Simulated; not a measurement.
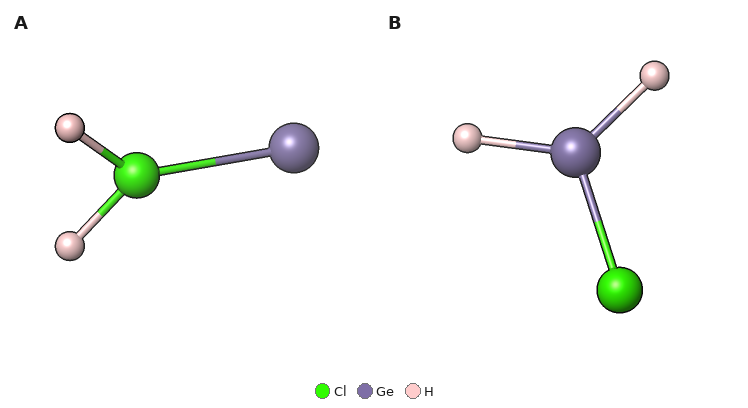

2 stationary structures of one formula. Charge +1, singlet. Geometries: PBE0-D4/def2-TZVP. Electronic energies: RHF-CCSD(T) (frozen core)/def2-TZVPP, without zero-point energy. No frequency run is at hand to confirm each as a minimum.

> Rank them by energy, lowest first.

B is lowest (C2v); A lies 472.7 kJ/mol above it.

Give E(B) − E(A) in kJ/mol at these levels too: r2SCAN-D4/def2-TZVPP; PBE0-D4/def2-TZVP; B3LYP-D4/def2-TZVPP; RHF-CCSD(T) (frozen core)/def2-TZVPP; PBE-D4/def2-TZVPP; ωB97M-V/def2-TZVPP; PBE0-D4/def2-TZVPP.

```tsv
level	E(B) − E(A) (kJ/mol)
r2SCAN-D4/def2-TZVPP	−445.4
PBE0-D4/def2-TZVP	−445.4
B3LYP-D4/def2-TZVPP	−427.8
RHF-CCSD(T) (frozen core)/def2-TZVPP	−472.7
PBE-D4/def2-TZVPP	−403.6
ωB97M-V/def2-TZVPP	−458.4
PBE0-D4/def2-TZVPP	−443.4
```

Cost: 14 timed runs behind this (inputs of 4 atoms) took 0.6 to 7 s of wall time each (median 2 s), on 2 threads of Intel Xeon Platinum 8488C. The hosts were shared, so the times are rough. The program was a development build.
